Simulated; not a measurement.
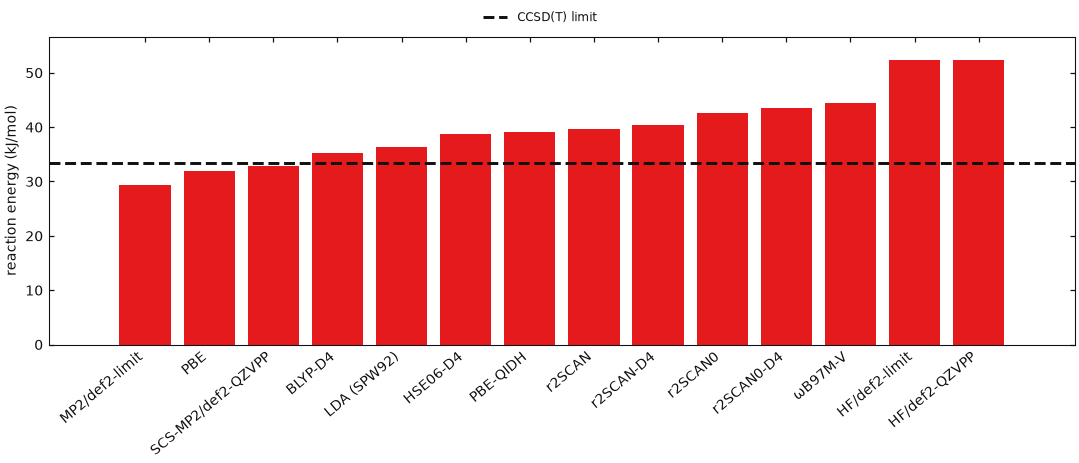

Electronic reaction energy of CH₆BClSi (BC[SiH2]Cl) + HI (I) → CH₄BI (BCI) + SiH₃Cl ([SiH3]Cl) (SMILES in brackets) at several levels (functionals in def2-TZVPP unless a basis is named), isolated molecules at PBE0-D4 triple-zeta geometries, minima by their frequencies, no zero-point or thermal terms. The line is frozen-core CCSD(T) at the basis limit (MP2 extrapolated from triple and quadruple zeta, plus CCSD(T) less MP2 in a smaller set). PBE-QIDH holds a correlation term that converges slowly with the basis, so part of the distance to the limit is basis error. No dispersion term is added to PBE, PBE-QIDH, r2SCAN and r2SCAN0. The distance of SCS-MP2/def2-QZVPP to the limit includes basis error. Core potentials past Kr.

### What range do the values span, the line included?

From 29.3 kJ/mol (MP2/def2-limit) to 52.4 kJ/mol (HF/def2-QZVPP).

### Give the values.

| level | kJ/mol | less CCSD(T) limit |
| --- | --- | --- |
| MP2/def2-limit | 29.3 | −4.1 |
| PBE | 31.9 | −1.5 |
| SCS-MP2/def2-QZVPP | 32.8 | −0.7 |
| BLYP-D4 | 35.3 | 1.9 |
| LDA (SPW92) | 36.3 | 2.9 |
| HSE06-D4 | 38.7 | 5.3 |
| PBE-QIDH | 39.1 | 5.7 |
| r2SCAN | 39.6 | 6.2 |
| r2SCAN-D4 | 40.4 | 7.0 |
| r2SCAN0 | 42.6 | 9.2 |
| r2SCAN0-D4 | 43.4 | 10.0 |
| ωB97M-V | 44.5 | 11.1 |
| HF/def2-limit | 52.3 | 18.9 |
| HF/def2-QZVPP | 52.4 | 19.0 |
| CCSD(T) limit | 33.4 | 0.0 |

Known limits of this run: outer-core shells are correlated without core-valence functions, which makes the correlated values less sure; spin-orbit coupling is left out, and with I it can shift these values; one conformer of each flexible molecule.
